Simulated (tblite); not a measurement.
## Molecular dynamics of C₂H₆AsCu (charge +1)

C₂H₆AsCu (Cu(AsH3)(vinyl)), charge +1, multiplicity 2, computed with GFN2-xTB, R-SCC, GBSA solvent methanol (tblite 0.8.0).

The geometry comes from this level: GFN2-xTB.

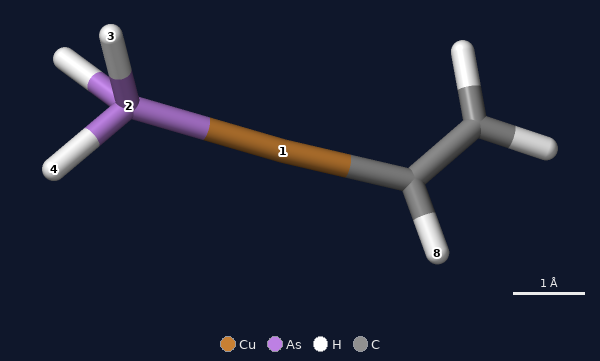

**Figure 1.** The starting structure (stick view, seen at a tilt; atoms are numbered from 1 in the order of the input). Sticks mark near contacts. Bond lengths as drawn: As–Cu 2.37 Å, As–H 1.48 Å, C–C 1.33 Å, C–Cu 1.95 Å and C–H 1.08 to 1.10 Å.

Input (calc.py):
```python
# GFN2-xTB molecular dynamics with ASE
import json
import numpy as np
from ase import Atoms
from tblite.ase import TBLite
from ase.units import Hartree
from ase.units import Debye
from ase import units
from ase.md.velocitydistribution import MaxwellBoltzmannDistribution, Stationary, ZeroRotation
from ase.md.langevin import Langevin

molecule = Atoms(
    symbols=["Cu", "As", "H", "H", "H", "C", "C", "H", "H", "H"],
    positions=[
        [-0.113100, -0.374490, 0.142240],
        [-0.114840, -0.375950, 2.510730],
        [1.124410, -0.137710, 3.288040],
        [-0.532810, -1.499040, 3.384530],
        [-0.883960, 0.616740, 3.297380],
        [-0.071600, -0.276900, -1.805150],
        [0.215270, 0.765920, -2.581600],
        [-0.308550, -1.175430, -2.391590],
        [0.473410, 1.736870, -2.178510],
        [0.211770, 0.719990, -3.666070],
    ],
)
start = molecule.get_positions()

molecule.calc = TBLite(
    method="GFN2-xTB",
    charge=1,
    multiplicity=2,
    solvation=("gbsa", "methanol"),
    verbosity=0,
)
MaxwellBoltzmannDistribution(molecule, temperature_K=300, rng=np.random.default_rng(549))
Stationary(molecule)
ZeroRotation(molecule)
dyn = Langevin(molecule, timestep=0.5 * units.fs, temperature_K=600, friction=0.01 / units.fs, fixcm=False, rng=np.random.default_rng(549), trajectory="md.traj", logfile="-", loginterval=20)
dyn.run(200)
print(f"Energy: {molecule.get_potential_energy() / Hartree:.6f} Eh")
print(f"Dipole: {np.linalg.norm(molecule.get_dipole_moment()) / Debye:.4f} D")
print("Charges:", np.round(molecule.get_charges(), 4))
print("Final positions (angstrom):")
for a in molecule:
    print(f"{a.symbol:<2} {a.x:12.6f} {a.y:12.6f} {a.z:12.6f}")
json.dump(dict(energy=molecule.get_potential_energy(), forces=molecule.get_forces().tolist(), dipole=molecule.get_dipole_moment().tolist(), charges=molecule.get_charges().tolist(),
               symbols=molecule.get_chemical_symbols(), start=start.tolist(), final=molecule.positions.tolist()), open("results.json", "w"))
```

Launch command:
```bash
python calc.py
```

Log:
```
Time[ps]      Etot[eV]     Epot[eV]     Ekin[eV]    T[K]
0.0000        -357.8268    -358.2526       0.4258   329.4
0.0100        -357.6822    -358.0913       0.4090   316.4
0.0200        -357.6485    -357.9698       0.3213   248.6
0.0300        -357.4503    -357.9484       0.4981   385.3
0.0400        -357.3827    -358.0777       0.6950   537.7
0.0500        -357.3151    -357.7806       0.4655   360.1
0.0600        -357.2289    -357.6987       0.4698   363.4
0.0700        -357.2627    -357.8915       0.6288   486.5
0.0800        -357.3071    -357.6429       0.3358   259.8
0.0900        -357.3236    -357.9295       0.6059   468.7
0.1000        -357.2749    -357.8322       0.5574   431.2
Energy: -13.150092 Eh
Dipole: 3.1339 D
Charges: [ 0.3203  0.1118  0.0549  0.1275  0.1141 -0.0876 -0.0812  0.1597  0.137
  0.1437]
Final positions (angstrom):
Cu    -0.209573    -0.227989     0.048496
As    -0.321875    -0.471522     2.404181
H      1.075832    -1.089597     2.370107
H     -0.965764    -1.559925     3.234412
H      0.133758     0.641303     3.264830
C     -0.068534    -0.276378    -1.819775
C      0.175729     0.802106    -2.585985
H     -0.433332    -1.272663    -2.126484
H      0.323795     1.760752    -2.032965
H      0.080902     0.976209    -3.667568
```

Trajectory as extended XYZ (Å, eV, eV/Å), 11 frames, from step=0 to step=200:
```
10
Properties=species:S:1:pos:R:3:forces:R:3 step=0 time_fs=0.0 energy=-358.25259 temperature=329.4
Cu   -0.1131   -0.3745    0.1422   -0.0098  -0.0482  -0.5779
As   -0.1148   -0.3760    2.5107    0.0149   0.0177   1.0235
H     1.1244   -0.1377    3.2880    0.0038  -0.0055  -0.1782
H    -0.5328   -1.4990    3.3845   -0.0019  -0.0024  -0.2163
H    -0.8840    0.6167    3.2974   -0.0125   0.0023  -0.1794
C    -0.0716   -0.2769   -1.8052    0.2910   1.0321  -1.8308
C     0.2153    0.7659   -2.5816   -0.2143  -0.7562   1.3145
H    -0.3085   -1.1754   -2.3916   -0.0795  -0.2765   0.6514
H     0.4734    1.7369   -2.1785    0.0159   0.0619  -0.0856
H     0.2118    0.7200   -3.6661   -0.0076  -0.0251   0.0787
10
Properties=species:S:1:pos:R:3:forces:R:3 step=20 time_fs=10.0 energy=-358.09127 temperature=316.4
Cu   -0.0976   -0.3684    0.1405   -0.1873   0.0657  -0.7619
As   -0.1153   -0.3689    2.5140   -0.0131   0.1853  -0.2061
H     1.1495   -0.4259    3.2480    0.0247   0.2760   0.2525
H    -0.7547   -1.3880    3.2953   -0.2756  -0.7736   0.2466
H    -0.8876    0.6591    3.2207    0.3085   0.3180   0.1094
C    -0.1249   -0.2522   -1.8770   -0.5847  -2.4699   2.3120
C     0.1882    0.7744   -2.5506    1.1336   1.5957  -0.5145
H    -0.2880   -1.2924   -2.1720   -0.1133   0.1561  -0.3283
H     0.3722    1.7024   -2.0045   -0.1583   0.1034  -0.7338
H     0.4992    0.6519   -3.5761   -0.1345   0.5433  -0.3758
10
Properties=species:S:1:pos:R:3:forces:R:3 step=40 time_fs=20.0 energy=-357.96978 temperature=248.6
Cu   -0.0954   -0.3426    0.1137   -0.1247   0.0125  -0.3740
As   -0.1263   -0.3730    2.5352   -0.0859  -0.7523  -0.3674
H     1.1591   -0.5104    3.2746   -0.4914   0.0405   0.1579
H    -0.9717   -1.5203    3.0986    0.5634   0.7632   0.0346
H    -0.7509    0.7992    3.1410    0.0080  -0.0460   0.4215
C    -0.1736   -0.3214   -1.8646    1.1226   3.0015  -0.6696
C     0.2051    0.7879   -2.5376   -0.3483  -1.1703   1.0151
H    -0.3320   -1.3309   -2.2088   -0.0313  -0.0560  -0.4791
H     0.3115    1.8530   -2.2294   -0.4359  -0.9972   0.6529
H     0.5664    0.8637   -3.5558   -0.1765  -0.7961  -0.3919
10
Properties=species:S:1:pos:R:3:forces:R:3 step=60 time_fs=30.0 energy=-357.94835 temperature=385.3
Cu   -0.0990   -0.3154    0.0828   -0.0158  -0.2619  -0.0204
As   -0.1449   -0.3900    2.5431    0.3969   0.6060   0.4083
H     0.9963   -0.6081    3.4622    0.0999  -0.2626  -0.3046
H    -0.9803   -1.4562    3.0915   -0.2033   0.0796   0.2719
H    -0.5195    0.7900    3.4006   -0.3461  -0.4209  -0.3466
C    -0.1402   -0.3126   -1.8730   -0.5880  -2.0501   0.5320
C     0.2235    0.7292   -2.5181   -0.6776   2.5905  -0.0652
H    -0.3994   -1.1552   -2.5141    0.0916  -0.7192   0.6110
H     0.0430    1.6766   -1.9806    0.8679   0.0091  -0.7139
H     0.3484    0.7113   -3.5815    0.3745   0.4294  -0.3725
10
Properties=species:S:1:pos:R:3:forces:R:3 step=80 time_fs=40.0 energy=-358.07769 temperature=537.7
Cu   -0.1064   -0.2947    0.0668   -0.1404  -0.3005   0.5432
As   -0.1628   -0.4028    2.5388   -0.0697  -0.0651   0.5882
H     0.9391   -0.8938    3.3908    0.1490   0.0810  -0.1787
H    -1.0856   -1.3605    3.1554   -0.2080  -0.3862  -0.2629
H    -0.6234    0.5633    3.5511    0.1464   0.3940  -0.1957
C    -0.1235   -0.3823   -1.8440    0.5236   0.6070  -1.6534
C     0.1996    0.7334   -2.4883    0.0507   0.5332   1.1950
H    -0.2721   -1.3429   -2.4314    0.0127   0.9362   0.8763
H     0.4400    1.7801   -2.0295   -0.5088  -1.9637  -0.6995
H     0.2549    0.7292   -3.5658    0.0445   0.1640  -0.2125
10
Properties=species:S:1:pos:R:3:forces:R:3 step=100 time_fs=50.0 energy=-357.78058 temperature=360.1
Cu   -0.1188   -0.2846    0.0545   -0.1056  -0.1104   0.8346
As   -0.1794   -0.4181    2.5297   -0.9918  -0.7486   0.2603
H     1.0319   -1.0420    3.1342   -0.4048   0.2343   0.2226
H    -1.2309   -1.4808    3.0131    0.8996   0.4775  -0.4587
H    -0.7125    0.4859    3.5864    0.5435   0.0115  -0.1552
C    -0.0599   -0.4067   -1.8671   -0.3670  -2.3646   1.3519
C     0.1750    0.6981   -2.4454    1.3678   1.7771  -3.1458
H    -0.3116   -1.4855   -2.1042    0.0417   1.3903  -0.3835
H     0.7247    1.5826   -2.1324   -0.4473  -0.0505   0.8711
H     0.1931    0.8863   -3.5619   -0.5362  -0.6165   0.6027
10
Properties=species:S:1:pos:R:3:forces:R:3 step=120 time_fs=60.0 energy=-357.69865 temperature=363.4
Cu   -0.1326   -0.2792    0.0503    0.1393  -0.1434   0.6089
As   -0.2149   -0.4322    2.5157    0.6283   0.6331  -0.7090
H     1.0279   -0.9933    3.0582    0.0801  -0.0959   0.0605
H    -1.0235   -1.6021    2.7207   -0.4702  -0.3838   0.6295
H    -0.4584    0.4799    3.6467   -0.2787  -0.2633  -0.0340
C     0.0040   -0.4657   -1.8483   -0.7662   1.5046  -2.0860
C     0.2121    0.7053   -2.5053   -1.9320  -3.3681  -0.3489
H    -0.5112   -1.3620   -2.2789    0.6875   0.4866   0.1849
H     0.6165    1.3896   -1.8304    0.8233   1.6971  -0.1556
H    -0.2134    0.8905   -3.5694    1.0886  -0.0670   1.8498
10
Properties=species:S:1:pos:R:3:forces:R:3 step=140 time_fs=70.0 energy=-357.89152 temperature=486.5
Cu   -0.1484   -0.2682    0.0702    0.0058  -0.3231  -0.1356
As   -0.2504   -0.4503    2.4954    0.5574  -0.6722   0.2852
H     1.0971   -1.0129    2.8907   -0.3559   0.1119  -0.1794
H    -0.9708   -1.6840    2.9674    0.1340   0.4922   0.0029
H    -0.3023    0.3549    3.7258   -0.2573   0.0072  -0.0689
C    -0.0098   -0.4398   -1.9024   -0.5223  -2.0042   1.0986
C     0.1802    0.6808   -2.4552   -0.0201   4.0325  -2.2714
H    -0.3852   -1.2866   -2.4779    0.0338  -0.1600   0.4110
H     0.6356    1.6278   -2.1480    0.2719  -0.5252   0.7608
H    -0.2404    1.0499   -3.4261    0.1527  -0.9590   0.0967
10
Properties=species:S:1:pos:R:3:forces:R:3 step=160 time_fs=80.0 energy=-357.64286 temperature=259.8
Cu   -0.1715   -0.2531    0.0789   -0.3389  -0.3105  -0.4792
As   -0.2744   -0.4679    2.4643   -0.0445  -0.5703   1.6583
H     1.1004   -1.0663    2.5849   -0.2135   0.2610   0.3356
H    -0.8814   -1.5924    3.3170    0.1303   0.2594  -0.8939
H    -0.3086    0.3151    3.7853    0.3839   0.0095  -0.9173
C    -0.0442   -0.4477   -1.9114    0.8988   3.0687   0.1251
C     0.1337    0.7974   -2.4596    0.6090  -3.1336   1.2439
H    -0.2362   -1.3553   -2.4605   -0.3455  -0.0212   0.0253
H     0.8022    1.5870   -2.0858   -0.8845  -0.3597  -0.1332
H    -0.2363    0.7979   -3.4515   -0.1950   0.7966  -0.9646
10
Properties=species:S:1:pos:R:3:forces:R:3 step=180 time_fs=90.0 energy=-357.92949 temperature=468.7
Cu   -0.1860   -0.2358    0.0712   -0.2357  -0.1681   0.0353
As   -0.2992   -0.4786    2.4397    0.2210   0.5502  -0.6548
H     1.0521   -0.9849    2.5515    0.6775  -0.4689   0.0289
H    -0.8607   -1.5717    3.1825   -0.3051  -0.2448   0.5091
H     0.0512    0.5139    3.4472   -0.3693   0.1387   0.3697
C    -0.0551   -0.3292   -1.8705   -0.3173  -2.3076   2.0774
C     0.1100    0.7361   -2.5137    1.2538   3.4165  -0.3630
H    -0.3378   -1.2975   -2.2052   -0.3318  -0.7502  -0.4484
H     0.6116    1.5837   -1.9994   -0.3591  -0.1842  -0.3968
H    -0.1363    0.9896   -3.5058   -0.2340   0.0184  -1.1573
10
Properties=species:S:1:pos:R:3:forces:R:3 step=200 time_fs=100.0 energy=-357.83224 temperature=431.2
Cu   -0.2096   -0.2280    0.0485   -0.3587  -0.0467   0.5599
As   -0.3219   -0.4715    2.4042    0.6990  -0.4765  -0.2047
H     1.0758   -1.0896    2.3701   -0.5145   0.0606   0.3200
H    -0.9658   -1.5599    3.2344    0.4081   0.7401  -0.0680
H     0.1338    0.6413    3.2648   -0.3023  -0.3479   0.3246
C    -0.0685   -0.2764   -1.8198    0.1647   1.7266  -2.2999
C     0.1757    0.8021   -2.5860   -0.8790  -0.8144   1.6892
H    -0.4333   -1.2727   -2.1265    0.3794   0.3304  -0.2737
H     0.3238    1.7608   -2.0330    0.2203  -0.6415  -0.5805
H     0.0809    0.9762   -3.6676    0.1830  -0.5307   0.5331
```

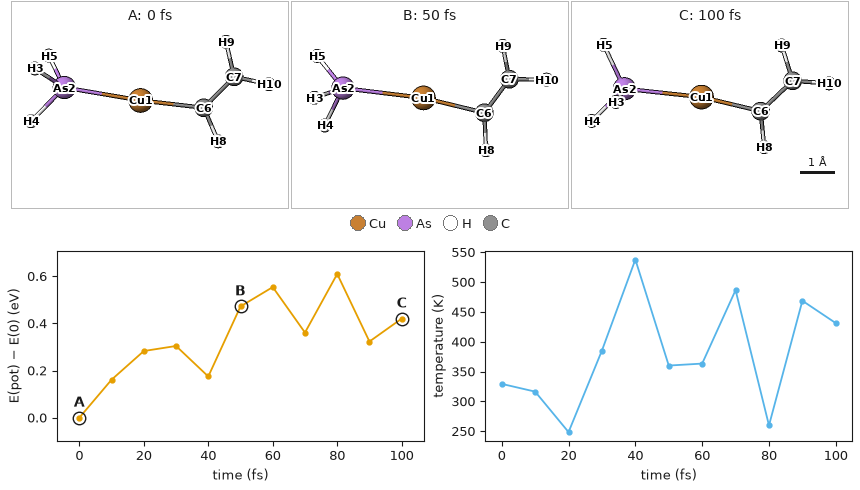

**Figure 2.** Frames of the molecular dynamics (ball-and-stick, seen at a tilt) above the curves, on which the letters mark them. The trajectory kept here has 11 frames over 100 fs. The temperature starts at 329 K, ranges from 249 to 538 K and averages 395 K over the second half. The potential energy ends 0.420 eV above its first value. After an unweighted best fit of the last frame on the first, the root-mean-square displacement is 0.44 Å, and H3 has moved furthest (0.77 Å).

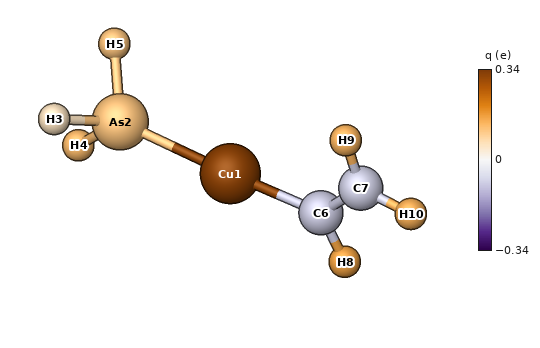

**Figure 3.** Mulliken charges, as the colour of each atom (ball-and-stick view, seen at a tilt; atoms are numbered from 1 in the order of the input). By element: Cu +0.32, As +0.11, H +0.05 to +0.16 and C −0.09 to −0.08 e.

Key numbers:

```json
{"quantity": "outcome", "value": "finished"}
{"quantity": "mean temperature over the second half", "value": "395 K"}
{"quantity": "trajectory", "value": "11 frames kept, 100 fs"}
{"quantity": "potential energy (last step)", "value": "−13.150092 hartree"}
{"quantity": "largest force (last step)", "value": "2.881 eV/Å"}
{"quantity": "hardware", "value": "1 thread of AMD EPYC (Zen 5), 192 GiB of memory available, shared host"}
{"quantity": "wall time", "value": "1.2 s"}
{"quantity": "peak memory", "value": "0.11 GiB"}
```

Also noted for this run: no spin polarisation. So short a trajectory is not equilibrated.
